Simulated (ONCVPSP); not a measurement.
# Zn: pseudopotential generation

- system: zinc (Zn, Z = 30), core [Ne] 3s2, reference valence 3p6 3d10 4s1 4p1, valence charge 18.
- method: ONCV potential, PBEsol, scalar-relativistic, made with ONCVPSP 4.0.1

## The input
```
# ATOM AND REFERENCE CONFIGURATION
# atsym  z   nc   nv     iexc    psfile
  Zn 30.00    4    4  -116133      upf
#
#   n    l    f
    1    0    2.00
    2    0    2.00
    2    1    6.00
    3    0    2.00
    3    1    6.00
    3    2   10.00
    4    0    1.00
    4    1    1.00
#
# PSEUDOPOTENTIAL AND OPTIMIZATION
# lmax
    3
#
#   l,   rc,      ep,       ncon, nbas, qcut
    0    2.15    0.00    4    8    3.50
    1    1.05    0.00    4    8   13.90
    2    1.30    0.00    4    9   12.80
    3    2.20    0.02    4    7    4.50
#
# LOCAL POTENTIAL
# lloc, lpopt,  rc(5),   dvloc0
    4    5    0.65    0.00
#
# VANDERBILT-KLEINMAN-BYLANDER PROJECTORs
# l, nproj, debl
    0    2    1.90
    1    3    1.80
    2    2    3.60
    3    2    2.50
#
# MODEL CORE CHARGE
# icmod, fcfact, rcfact
    3    4.75    1.45
#
# LOG DERIVATIVE ANALYSIS
# epsh1, epsh2, depsh
   -5.00    5.00    0.04
#
# OUTPUT GRID
# rlmax, drl
    6.00    0.01
#
# TEST CONFIGURATIONS
# ncnf
    4
# nvcnf
#   n    l    f
    4
    3    1    6.00
    3    2   10.00
    4    0    2.00
    4    1    0.00
#
    4
    3    1    6.00
    3    2   10.00
    4    0    1.00
    4    1    0.00
#
    4
    3    1    6.00
    3    2   10.00
    4    0    0.00
    4    1    0.00
#
    4
    3    1    6.00
    3    2   10.00
    4    0    1.50
    4    1    0.00
#
```

Hardware: 1 CPU thread, shared host.

Launched with:
```bash
oncvpsp.x < Zn.dat > Zn.out
```

## The program's output (extracts)
```
ONCVPSP  (Optimized Norm-Conservinng Vanderbilt PSeudopotential)
scalar-relativistic version 4.0.1

#   n    l    f        energy (Ha)
    1    0    2.00    -3.4983443E+02
    2    0    2.00    -4.2607015E+01
    2    1    6.00    -3.6954767E+01
    3    0    2.00    -4.8200176E+00
    3    1    6.00    -3.1420205E+00
    3    2   10.00    -4.5426704E-01
    4    0    1.00    -2.7236440E-01
    4    1    1.00    -7.6953471E-02

Reference configufation results
  iterations    35
  all-electron total energy (Ha)   -1.79441244D+03

Begin loop to  construct optimized pseudo wave functions
and semi-local pseudopoentials for all angular momenta

   Wellstate for l =  0  n =  6
     eigenvalue =   1.6276
     asymptotic potential =   2.1276
     half-point radius =  4.4673

Calculating optimized projector #   1

 for l=   0

    Fraction of norm inside rc  0.396536
    Optimizing pswf for qcut=   3.51 a_B^-1,  ecut=   6.15 Ha
    Residual kinetic energy error=  4.55D-04 Ha

    Energy error per electron        Cutoff
         Ha          eV             Ha
         0.01000     0.27211        3.42
         0.00100     0.02721        5.47
         0.00010     0.00272       18.65
         0.00001     0.00027       36.27

Calculating optimized projector #   2

 for l=   0

    Fraction of norm inside rc  0.122939
    Optimizing pswf for qcut=   3.51 a_B^-1,  ecut=   6.15 Ha
    Residual kinetic energy error=  2.64D-03 Ha

    Energy error per electron        Cutoff
         Ha          eV             Ha
         0.01000     0.27211        5.23
         0.00100     0.02721        7.45
         0.00010     0.00272       22.36
         0.00001     0.00027       41.16

   Wellstate for l =  1  n =  5
     eigenvalue =   1.7230
     asymptotic potential =   2.2230
     half-point radius =  3.0431

Calculating optimized projector #   1

 for l=   1

    Fraction of norm inside rc  0.876978
    Optimizing pswf for qcut=  13.91 a_B^-1,  ecut=  96.71 Ha
    Residual kinetic energy error=  1.54D-08 Ha

    Energy error per electron        Cutoff
         Ha          eV             Ha
         0.01000     0.27211       41.12
         0.00100     0.02721       52.97
         0.00010     0.00272       63.58
         0.00001     0.00027       73.24

Calculating optimized projector #   2

 for l=   1

    Fraction of norm inside rc  0.012558
    Optimizing pswf for qcut=  13.91 a_B^-1,  ecut=  96.71 Ha
    Residual kinetic energy error=  2.79D-09 Ha

    Energy error per electron        Cutoff
         Ha          eV             Ha
         0.01000     0.27211       22.76
         0.00100     0.02721       35.89
         0.00010     0.00272       47.69
         0.00001     0.00027       57.98

Calculating optimized projector #   3

 for l=   1

    Fraction of norm inside rc  0.037739
    Optimizing pswf for qcut=  13.91 a_B^-1,  ecut=  96.71 Ha
    Residual kinetic energy error=  2.54D-08 Ha

    Energy error per electron        Cutoff
         Ha          eV             Ha
         0.01000     0.27211       30.83
         0.00100     0.02721       42.90
         0.00010     0.00272       53.53
         0.00001     0.00027       62.19

   Wellstate for l =  2  n =  5
     eigenvalue =   3.1457
     asymptotic potential =   3.6457
     half-point radius =  2.7193

Calculating optimized projector #   1

 for l=   2

    Fraction of norm inside rc  0.823459
    Optimizing pswf for qcut=  12.81 a_B^-1,  ecut=  82.11 Ha
    Residual kinetic energy error=  1.14D-06 Ha

    Energy error per electron        Cutoff
         Ha          eV             Ha
         0.01000     0.27211       53.87
         0.00100     0.02721       63.26
         0.00010     0.00272       70.61
         0.00001     0.00027       76.33

Calculating optimized projector #   2

 for l=   2

    Fraction of norm inside rc  0.106193
    Optimizing pswf for qcut=  12.81 a_B^-1,  ecut=  82.11 Ha
    Residual kinetic energy error=  6.55D-06 Ha

    Energy error per electron        Cutoff
         Ha          eV             Ha
         0.01000     0.27211       54.25
         0.00100     0.02721       65.34
         0.00010     0.00272       73.40
         0.00001     0.00027       81.51

   Wellstate for l =  3  n =  4
     eigenvalue =   0.0200
     asymptotic potential =   0.5200
     half-point radius =108.2106

   Wellstate for l =  3  n =  5
     eigenvalue =   2.5200
     asymptotic potential =   3.0200
     half-point radius =  3.5104

Calculating optimized projector #   1

 for l=   3

    Fraction of norm inside rc  0.000000
    Optimizing pswf for qcut=   4.49 a_B^-1,  ecut=  10.09 Ha
    Residual kinetic energy error=  8.14D-03 Ha
 ERROR pspot:  first pseudo wave function has node,          program will stop
 ERROR pspot: try changing psp parameters for this l
```

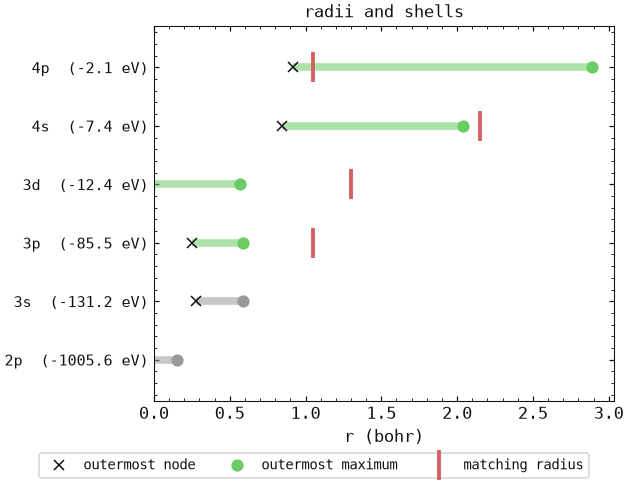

Fig. 1: Outer shells of the all-electron reference atom: each bar runs from the outermost node (or the nucleus) to the outermost maximum of u(r); the tick is the radius chosen for the pseudo-wave. Shells without a tick have no pseudo-wave of their own. Levels, nodes and maxima are from ld1.x, scalar-relativistic.

- Radii against the shells: 3p: 1.05 bohr, outside the maximum; 3d: 1.30 bohr, outside the maximum; 4s: 2.15 bohr, outside the maximum; 4p: 1.05 bohr, between node and maximum.

## What the run reported

- outcome: ended with an error
- wall time: 3.1 s

## Diagnosis

The generator stopped with the message “ERROR pspot: first pseudo wave function has node, program will stop”. In words: the optimised pseudo-wave of the first projector has a node, so the radial equation cannot be inverted for a potential. It was at work on the f channel when it stopped.
